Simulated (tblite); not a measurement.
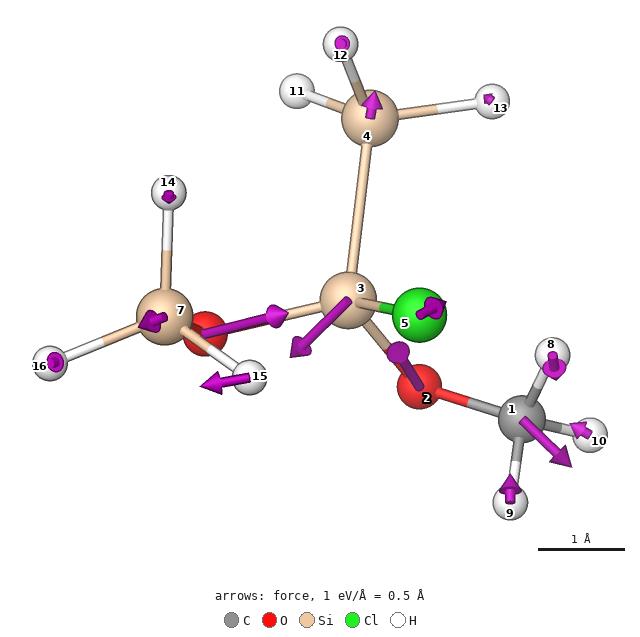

Starting geometry of CH9ClO2Si3 with the computed forces as purple arrows. Style: ball-and-stick. Shown at a tilt.

The calculation used tblite, GFN2-xTB geometry optimisation, gas phase. 

**Is this structure relaxed? If not, where do the atoms go?**

It isn't relaxed: the largest force vector, on an O atom, is 2.84 eV/Å. The final displacements follow the starting forces only in part (cosine between the two patterns 0.41). The atom that moves furthest after the best rigid fit is an O atom (1.30 Å). Largest moves by element: O 1.30 Å, H 1.14 Å, Cl 1.08 Å, Si 0.81 Å, C 0.19 Å. Among the contacts that change: Cl–Si 2.981 → 4.105 Å, Si–Si 2.760 → 3.185 Å, O–Si 1.718 → 1.609 Å, O–Si 1.706 → 1.624 Å. Bond angles that change, for instance: Si–O–Si 106.8° → 159.7°, C–O–Si 106.4° → 127.8°, O–Si–O 111.8° → 104.0°. Among other motions, groups turn about C–O by about 85°, O–Si by about 80°, O–Si by about 60°. After 159 geometry steps the energy has fallen by 40.3 kcal/mol.

The GFN2-xTB geometry optimisation behind this (16 atoms in its input) needed 2.7 s (wall time) on one thread of Intel Xeon Platinum 8259CL, with a peak memory of 0.18 GiB. The host was shared, so the time is rough.
